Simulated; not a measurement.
# FH (hydrogen fluoride) at wB97X/cc-pVTZ

Aim: the vertical singlet–triplet gap of FH (hydrogen fluoride) at wB97X/cc-pVTZ, from 2 runs. 

The calculation is run with an electronic-structure code.

### 1 The system as given

FH: 2 atoms, total charge 0, spin state singlet. As SMILES, `F`. The shape is that of a PBE0-D4/def2-TZVP optimisation.

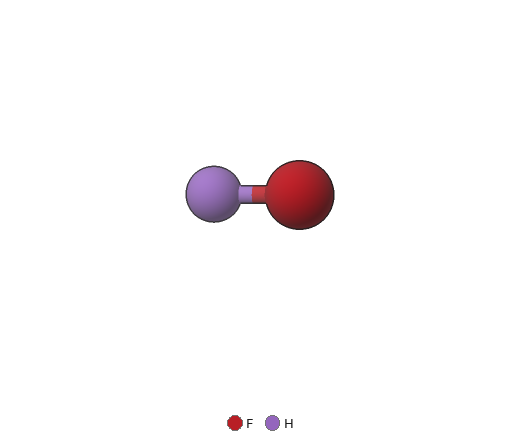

The structure, seen from a chosen angle (fluorine red, hydrogen purple).

### 2 The energy at wB97X/cc-pVTZ

File run.yaml:

```yaml
basis:
  gaussian:
    orbitals: cc-pVTZ
crystal:
  periodic: [false, false, false]
  atoms:
    - {symbol: F, position_ang: [-0.390000, 0.144600, -0.196400]}
    - {symbol: H, position_ang: [0.390000, -0.144600, 0.196400]}
total_charge: 0
hamiltonian:
  xc: {name: wB97X}
accuracy: high
output:
  orbitals: {seedname: orbitals}
```

Run with:

```console
dft run run.yaml --threads 1 --pin off --max-ram 3480MiB --events-out events.jsonl --progress --plain --runs-dir runs
```

Standard output:

```text
Warning: RAYON_NUM_THREADS=1 ignored (pool sized by the plan → 1); use --threads N
Functional definition: wB97X
  name "wB97X"
  parameter omega = 0.3/bohr
  parameter cx = 0.157706
  parameter cx1 = 0.726479
  parameter cx2 = 1.04760
  parameter cx3 = -5.70635
  parameter cx4 = 13.2794
  parameter css1 = -4.33879
  parameter css2 = 18.2308
  parameter css3 = -31.7430
  parameter css4 = 17.2901
  parameter cos1 = 2.37031
  parameter cos2 = -11.3995
  parameter cos3 = 6.58405
  parameter cos4 = -3.78132
  exchange = spin_sum(e_x_unif_sr(omega)*poly(b97_u_x, 1 - cx, cx1, cx2, cx3, cx4)) + cx*exact_x_sr(omega)
      + exact_x_lr(omega)
  correlation = spin_sum(e_c_pw_same_spin*poly(b97_u_same, 1, css1, css2, css3, css4))
      + integral(e_c_pw_opposite_spin*poly(b97_u_opposite, 1, cos1, cos2, cos3, cos4))
585 factors; integrals over basis functions are off by at most 3.6e-9 eV
105 factors; integrals over basis functions are off by at most 2.2e-9 eV
mean field evaluation 1: about -2732.3062 eV, gradient 3.1e1 eV
mean field evaluation 2: about -2732.4119 eV, gradient 3.3e1 eV
mean field evaluation 4: about -2733.6137 eV, gradient 2.5e-1 eV
mean field evaluation 8: about -2733.6130 eV, gradient 4.7e-3 eV
mean field evaluation 16: about -2733.6130 eV, gradient 9.5e-8 eV
mean field -2733.61304759 eV, -100.4584265896 hartree, gradient 9.5e-8 eV, S^2 0.000000; 0 other end points of the search recorded, 0 dependent functions left out
reference -2733.61304647 eV, -100.4584265484 hartree; 5, 5 occupied and 39, 39 virtual orbitals, 585 factors
Total energy: -2733.61304647 eV, -100.4584265484 hartree
```

Run time: 2.1 s. Hardware: 1 thread of Arm Neoverse V1, shared host; peak memory 0.13 GiB.

### 3 The triplet at the same level

File input.yaml:

```yaml
crystal:
  periodic: [false, false, false]
  atoms:
    - symbol: F
      position_ang: [-0.390000, 0.144600, -0.196400]
    - symbol: H
      position_ang: [0.390000, -0.144600, 0.196400]
basis:
  gaussian:
    orbitals: cc-pVTZ
hamiltonian:
  xc: {name: wB97X}
accuracy: high
output: {orbitals: {seedname: orbitals}}
magnetization:
  spin_polarized: true
  initial_magnetization: 2
```

Run with:

```console
dft run input.yaml --threads 1 --pin off --max-ram 3480MiB --events-out events.jsonl --progress --plain --runs-dir runs
```

Standard output (excerpt; [...] marks lines left out):

```text
Warning: RAYON_NUM_THREADS=1 ignored (pool sized by the plan → 1); use --threads N
[... 2 set-up lines as earlier in the session ...]
[...]
      + exact_x_lr(omega)
[...]
      + integral(e_c_pw_opposite_spin*poly(b97_u_opposite, 1, cos1, cos2, cos3, cos4))
585 factors; integrals over basis functions are off by at most 3.6e-9 eV
105 factors; integrals over basis functions are off by at most 2.2e-9 eV
[...]
mean field -2723.18691037 eV, -100.0752731138 hartree, gradient 1.0e-8 eV, S^2 2.001771; 0 other end points of the search recorded, 0 dependent functions left out
reference -2723.18691061 eV, -100.0752731225 hartree; 6, 4 occupied and 38, 40 virtual orbitals, 585 factors
Total energy: -2723.18691061 eV, -100.0752731225 hartree
```

Run time: 4.5 s. Hardware: 1 thread of Arm Neoverse V1, shared host; peak memory 0.18 GiB.

### 4 Outcome

At wB97X/cc-pVTZ:

| quantity | value |
| --- | --- |
| singlet: total energy | -100.45843 Eh |
| singlet: HOMO energy | -14.06 eV |
| singlet: LUMO energy | 3.44 eV |
| singlet: HOMO–LUMO gap | 17.50 eV |
| triplet: total energy | -100.07527 Eh |
| triplet: HOMO energy (highest over α and β) | -5.02 eV |
| triplet: ⟨S²⟩ | 2.002 |
| vertical energy of the triplet above the singlet | 10.426 eV |

At this shape the triplet lies 10.43 eV (240 kcal/mol) above the singlet.
